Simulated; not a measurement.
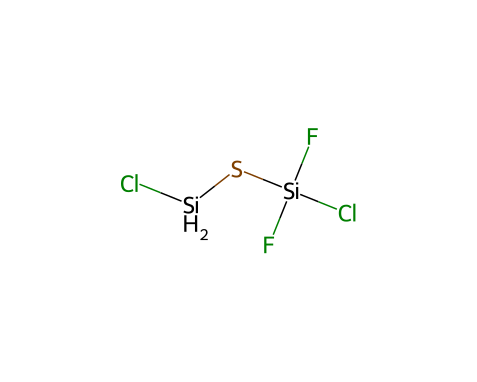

Source: calculation with the program.

A structural formula.

Question: Write the SMILES.

Answer: F[Si](F)(Cl)S[SiH2]Cl

Question: What is the molecular formula?

Answer: Cl2F2H2SSi2.

Question: An optimisation with PBE0-D4/def2-TZVP gave a structure of which point group?

Answer: C1. Other conformers may differ.

Cost: the PBE0-D4/def2-TZVP relaxation behind this (9 atoms in its input) needed 48 s of wall time on one NVIDIA H100 GPU, with 2 threads of AMD EPYC 7R13. The host and GPU were shared, and the program was a development build.
